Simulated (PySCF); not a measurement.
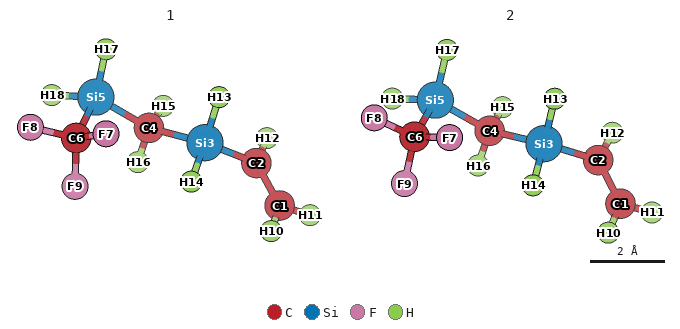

Two geometries of C$_{4}$H$_{9}$F$_{3}$Si$_{2}$, drawn at one scale. One is the start of a relaxation, the other its converged end. Style: ball-and-stick. Shown from a free direction.

Method: PBE0-D3(BJ)/def2-SVP geometry optimisation, gas phase in PySCF. 

Q: Which one is relaxed?

A: Structure 2 is the relaxed one. The start comes from GFN2-xTB. Its atoms were then displaced at random by about 0.01 Å. F8 moves most after the best rigid fit: 0.31 Å. Largest moves by element: F 0.31 Å, H 0.24 Å, C 0.10 Å, Si 0.08 Å. Among the contacts that change: Si3–C4 1.953 → 1.893 Å, C1–H10 1.046 → 1.096 Å, Si3–H14 1.457 → 1.492 Å, C6–F8 1.368 → 1.340 Å. Bond angles that change, for instance: C4–Si5–H17 115.6° → 112.2°, C4–Si5–C6 106.1° → 109.2°, H15–C4–H16 103.2° → 106.3°. Over 9 geometry steps the energy falls by 4.31 kcal/mol. Cost: 5.7 min on 1 thread of Intel(R) Xeon(R) Processor @ 2.50GHz (shared host).
